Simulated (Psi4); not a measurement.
Run report: CHClGaNO, single-point calculation

System: CHClGaNO.
Method: TPSSh/def2-TZVP, RKS (Psi4 1.11).

The geometry comes from this level: PBE0-D4/def2-TZVP.

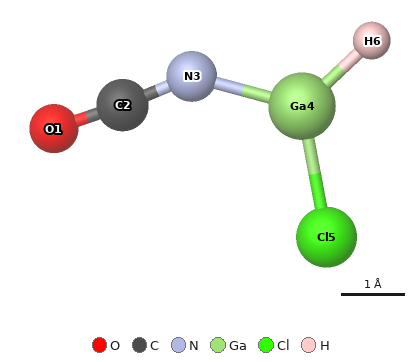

**Figure 1.** The structure as given in the input (ball-and-stick view, seen on its broad side; atoms are numbered from 1 in the order of the input). Sticks mark near contacts. Bond lengths as drawn: Cl–Ga 2.13 Å, C–N 1.20 Å, C–O 1.16 Å, Ga–H 1.54 Å and Ga–N 1.82 Å.

Summary:

```tsv
quantity	value
outcome	converged
total energy	−2553.908562 hartree
basis functions	184
HOMO	−8.05 eV
LUMO	−2.13 eV
dipole moment	2.41 D
hardware	1 thread of AMD EPYC (Zen 3), 64 GiB of memory available, shared host
wall time	35 s
peak memory	0.98 GiB
```

Input (calc.py):
```python
import psi4

psi4.set_memory(1600000000)
psi4.set_num_threads(1)
psi4.core.set_output_file('chclgano.out', False)

mol = psi4.geometry("""
0 1
O     -0.700200    -2.626600    -0.696700
C     -0.691800    -1.486000    -0.467600
N     -0.756800    -0.304700    -0.247900
Ga     0.248500     1.124400     0.275700
Cl     2.297400     0.694600     0.677800
H     -0.354900     2.534400     0.412700
symmetry c1
""")

psi4.set_options({
    'basis': 'def2-TZVP',
    'scf_type': 'df',
    'guess': 'sadno',
})

result = psi4.energy("tpssh")
print(f'tpssh energy: {result:.10f} Eh')
```

Run as:
```bash
python calc.py
```

Output:
```
=> Loading Basis Set <=

    Name: DEF2-TZVP
    Role: ORBITAL
    Keyword: BASIS

         ---------------------------------------------------------
                                   SCF
                              RKS Reference
                        1 Threads,   1525 MiB Core
         ---------------------------------------------------------

  ==> Geometry <==

    Molecular point group: c1
    Full point group: C1

    Geometry (in Angstrom), charge = 0, multiplicity = 1:

       Center              X                  Y                   Z               Mass
    ------------   -----------------  -----------------  -----------------  -----------------
         O           -1.156353131629    -2.900476559585    -0.852549842837    15.994914619570
         C           -1.147953131629    -1.759876559585    -0.623449842837    12.000000000000
         N           -1.212953131629    -0.578576559585    -0.403749842837    14.003074004430
         GA          -0.207653131629     0.850523440415     0.119850157163    68.925573500000
         CL           1.841246868371     0.420723440415     0.521950157163    34.968852682000
         H           -0.811053131629     2.260523440415     0.256850157163     1.007825032230

  Running in c1 symmetry.

  Rotational constants: A =      0.16143  B =      0.04924  C =      0.03773 [cm^-1]
  Rotational constants: A =   4839.40368  B =   1476.29176  C =   1131.20904 [MHz]
  Nuclear repulsion =  378.168382856798132

  Charge       = 0
  Multiplicity = 1
  Electrons    = 70
  Nalpha       = 35
  Nbeta        = 35

  ==> Algorithm <==

  SCF Algorithm Type is DF.
  DIIS enabled.
  MOM disabled.
  Fractional occupation disabled.
  Guess Type is SADNO.
  Energy threshold   = 1.00e-06
  Density threshold  = 1.00e-06
  Integral threshold = 1.00e-12

  ==> Primary Basis <==

  Basis Set: DEF2-TZVP
    Blend: DEF2-TZVP
    Number of shells: 66
    Number of basis functions: 184
    Number of Cartesian functions: 211
    Spherical Harmonics?: true
    Max angular momentum: 3

  ==> DFT Potential <==

   => LibXC <=

    Version 7.1.2

   => Composite Functional: TPSSH <=

    TPSSh Hyb-GGA Exchange-Correlation Functional

    Deriv               =              1
    GGA                 =           TRUE
    Meta                =           TRUE

    Exchange Hybrid     =           TRUE
    MP2 Hybrid          =          FALSE

   => Exchange Functionals <=

    0.9000   Tao, Perdew, Staroverov & Scuseria

   => Exact (HF) Exchange <=

    0.1000               HF

   => Correlation Functionals <=

    1.0000   Tao, Perdew, Staroverov & Scuseria

   => LibXC Density Thresholds  <==

    XC_HYB_MGGA_XC_TPSSH:  1.00E-15

   => Molecular Quadrature <=

    Radial Scheme          =       TREUTLER
    Pruning Scheme         =           NONE
    Nuclear Scheme         =       TREUTLER

    Blocking Scheme        =         OCTREE
    BS radius alpha        =              1
    Pruning alpha          =              1
    Radial Points          =             75
    Spherical Points       =            302
    Total Points           =         129822
    Total Blocks           =           1063
    Max Points             =            256
    Max Functions          =            169
    Weights Tolerance      =       1.00E-15

   => Loading Basis Set <=

    Name: (DEF2-TZVP AUX)
    Role: JKFIT
    Keyword: DF_BASIS_SCF

  ==> Integral Setup <==

  DFHelper Memory: AOs need 0.160 GiB; user supplied 0.160 GiB.
  SCF_SUBTYPE=INCORE selected. In-core MEM_DF algorithm will be used.
  Using in-core AOs.

  ==> MemDFJK: Density-Fitted J/K Matrices <==

    J tasked:                   Yes
    K tasked:                   Yes
    wK tasked:                   No
    Memory [MiB]:               163
    Algorithm:                 Core
    Schwarz Cutoff:           1E-12
    Mask sparsity (%):       8.2408
    Fitting Condition:        1E-10

   => Auxiliary Basis Set <=

  Basis Set: (DEF2-TZVP AUX)
    Blend: DEF2-UNIVERSAL-JKFIT
    Number of shells: 179
    Number of basis functions: 641
    Number of Cartesian functions: 821
    Spherical Harmonics?: true
    Max angular momentum: 5

  Cached 50.0% of DFT collocation blocks in 0.594 [GiB].

  Minimum eigenvalue in the overlap matrix is 1.7725173927E-04.
  Reciprocal condition number of the overlap matrix is 2.8978835218E-05.
    Using symmetric orthogonalization.

  ==> Pre-Iterations <==

   -------------------------------------------------------
    Irrep   Nso     Nmo     Nalpha   Nbeta   Ndocc  Nsocc
   -------------------------------------------------------
     A        184     184      35      35      35       0
   -------------------------------------------------------
    Total     184     184      35      35      35       0
   -------------------------------------------------------

  ==> Iterations <==

                           Total Energy        Delta E     RMS |[F,P]|

   @DF-RKS iter   1: -2551.58750159095234   -2.55159e+03   1.68925e-02 DIIS/ADIIS
   @DF-RKS iter   2: -2513.02181410206686    3.85657e+01   5.91772e-02 DIIS/ADIIS
   @DF-RKS iter   3: -2552.44902887572562   -3.94272e+01   1.05729e-02 DIIS/ADIIS
   @DF-RKS iter   4: -2552.27549785060091    1.73531e-01   1.06940e-02 DIIS/ADIIS
   @DF-RKS iter   5: -2553.81625623423133   -1.54076e+00   2.47840e-03 DIIS/ADIIS
   @DF-RKS iter   6: -2553.84411314441286   -2.78569e-02   2.16850e-03 DIIS/ADIIS
   @DF-RKS iter   7: -2553.90741191968254   -6.32988e-02   3.05639e-04 DIIS/ADIIS
   @DF-RKS iter   8: -2553.90844544725678   -1.03353e-03   8.19979e-05 DIIS
   @DF-RKS iter   9: -2553.90855070440512   -1.05257e-04   2.57644e-05 DIIS
   @DF-RKS iter  10: -2553.90856108648495   -1.03821e-05   6.75740e-06 DIIS
   @DF-RKS iter  11: -2553.90856175301360   -6.66529e-07   1.17064e-06 DIIS
   @DF-RKS iter  12: -2553.90856177132764   -1.83140e-08   5.46510e-07 DIIS
  Energy and wave function converged.

  ==> Post-Iterations <==

   Electrons on quadrature grid:
      Ntotal   =   70.0000096609 ; deviation = 9.661e-06

    Orbital Energies [Eh]
    ---------------------

    Doubly Occupied:

       1A   -372.343287     2A   -101.374079     3A    -45.779226
       4A    -40.505533     5A    -40.501100     6A    -40.500092
       7A    -19.102900     8A    -14.270307     9A    -10.242348
      10A     -9.376508    11A     -7.121468    12A     -7.117177
      13A     -7.116057    14A     -5.486862    15A     -3.772332
      16A     -3.762882    17A     -3.759893    18A     -1.088400
      19A     -0.916804    20A     -0.847645    21A     -0.834127
      22A     -0.831465    23A     -0.831330    24A     -0.829177
      25A     -0.780917    26A     -0.541982    27A     -0.486930
      28A     -0.449318    29A     -0.447772    30A     -0.411956
      31A     -0.361547    32A     -0.329549    33A     -0.316860
      34A     -0.298636    35A     -0.295830

    Virtual:

      36A     -0.078167    37A     -0.044571    38A      0.019828
      39A      0.035593    40A      0.051262    41A      0.067844
      42A      0.119773    43A      0.123030    44A      0.149123
      45A      0.159517    46A      0.167953    47A      0.184052
      48A      0.206345    49A      0.219856    50A      0.232987
      51A      0.236886    52A      0.261835    53A      0.263554
      54A      0.330712    55A      0.356111    56A      0.366214
      57A      0.382048    58A      0.403321    59A      0.415202
      60A      0.430619    61A      0.457750    62A      0.470897
      63A      0.484753    64A      0.501929    65A      0.512750
      66A      0.541575    67A      0.582266    68A      0.583996
      69A      0.594825    70A      0.640635    71A      0.642802
      72A      0.691514    73A      0.755101    74A      0.767395
      75A      0.788813    76A      0.821293    77A      0.831447
      78A      0.860561    79A      0.885670    80A      0.918889
      81A      0.957762    82A      0.961058    83A      0.999393
      84A      1.035549    85A      1.046437    86A      1.089304
      87A      1.100451    88A      1.118978    89A      1.149411
      90A      1.248025    91A      1.306033    92A      1.335879
      93A      1.368609    94A      1.438878    95A      1.445392
      96A      1.483518    97A      1.580079    98A      1.593379
      99A      1.726080   100A      1.743049   101A      1.749243
     102A      1.764564   103A      1.770833   104A      1.833677
     105A      1.859529   106A      1.891036   107A      1.908989
     108A      1.938233   109A      1.981580   110A      1.989232
     111A      2.077144   112A      2.088667   113A      2.090591
     114A      2.111628   115A      2.146638   116A      2.167350
     117A      2.193394   118A      2.207104   119A      2.245636
     120A      2.257017   121A      2.259269   122A      2.299280
     123A      2.349530   124A      2.384465   125A      2.406106
     126A      2.465956   127A      2.472725   128A      2.527409
     129A      2.610821   130A      2.613234   131A      2.651171
     132A      2.723299   133A      2.795557   134A      2.812102
     135A      2.867050   136A      2.875401   137A      2.895718
     138A      2.917914   139A      2.923938   140A      2.989456
     141A      3.026410   142A      3.135052   143A      3.219856
     144A      3.261126   145A      3.345687   146A      3.523993
     147A      3.628978   148A      3.656628   149A      3.770341
     150A      3.979685   151A      3.999877   152A      4.202978
     153A      4.367665   154A      4.447016   155A      4.495697
     156A      4.652488   157A      4.691742   158A      4.710224
     159A      5.065899   160A      5.128047   161A      5.159811
     162A      5.159868   163A      5.274367   164A      5.407342
     165A      5.545006   166A      5.647450   167A      5.676114
     168A      5.714924   169A      5.871126   170A      6.295284
     171A      6.298541   172A      6.587947   173A      6.627057
     174A      6.863372   175A      6.868737   176A      7.126810
     177A      7.289309   178A     10.702903   179A     10.728967
     180A     11.036170   181A     23.943861   182A     24.878613
     183A     32.689897   184A     44.233899

    Final Occupation by Irrep:
              A
    DOCC [    35 ]
    NA   [    35 ]
    NB   [    35 ]

  @DF-RKS Final Energy: -2553.90856177132764

   => Energetics <=

    Nuclear Repulsion Energy =            378.1683828567981323
    One-Electron Energy =               -4301.6338786368196452
    Two-Electron Energy =                1482.0901132414633139
    DFT Exchange-Correlation Energy =    -112.5331792327687310
    Empirical Dispersion Energy =           0.0000000000000000
    VV10 Nonlocal Energy =                  0.0000000000000000
    Total Energy =                      -2553.9085617713271859

Computation Completed

Properties will be evaluated at   0.000000,   0.000000,   0.000000 [a0]

Properties computed using the SCF density matrix

 Multipole Moments:

 ------------------------------------------------------------------------------------
     Multipole            Electronic (a.u.)      Nuclear  (a.u.)        Total (a.u.)
 ------------------------------------------------------------------------------------

 L = 1.  Multiply by 2.5417464519 to convert [e a0] to [Debye]
 Dipole X            :          0.8358012           -1.0890855           -0.2532843
 Dipole Y            :          4.7511842           -3.8438148            0.9073694
 Dipole Z            :          1.1445008           -1.0242108            0.1202900
 Magnitude           :                                                    0.9497062

 ------------------------------------------------------------------------------------

	total time  =         33 seconds =       0.55 minutes
```

Standard output:
```
tpssh energy: -2553.9085617713 Eh
```

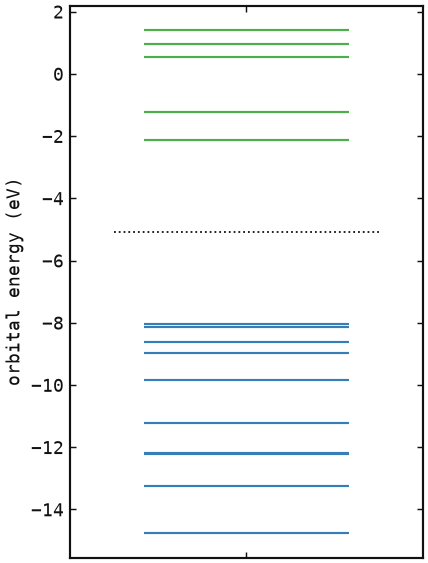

**Figure 2.** Orbital energies near the frontier; the dotted line parts filled from empty levels, and levels within 0.02 eV of each other stand side by side. Highest filled −8.05 eV, lowest empty −2.13 eV, 5.92 eV apart.
